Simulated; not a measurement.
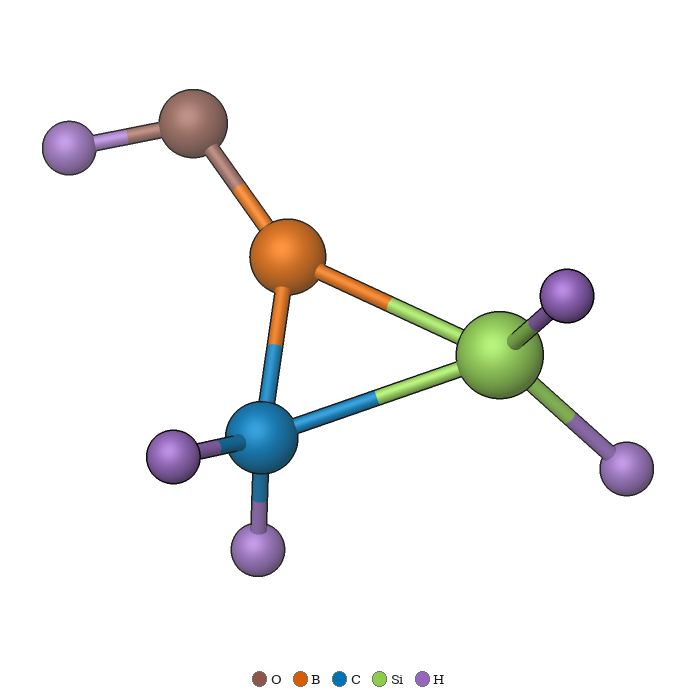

The picture comes from a calculation with the program.

> Give the formula.

CH₅BOSi, 9 atoms: 1 carbon, 5 hydrogen, 1 boron, 1 oxygen and 1 silicon.

> How many bonds of each kind are drawn?

2 C–H, 2 Si–H, 1 B–O, 1 C–B, 1 O–H, 1 C–Si, 1 B–Si. Sticks follow a distance rule.

The PBE0-D4/def2-TZVP run behind this (9 atoms in its input) took 1.8 min of wall time on 2 threads of AMD EPYC 7571. The host was shared with other jobs. The program was a development build.
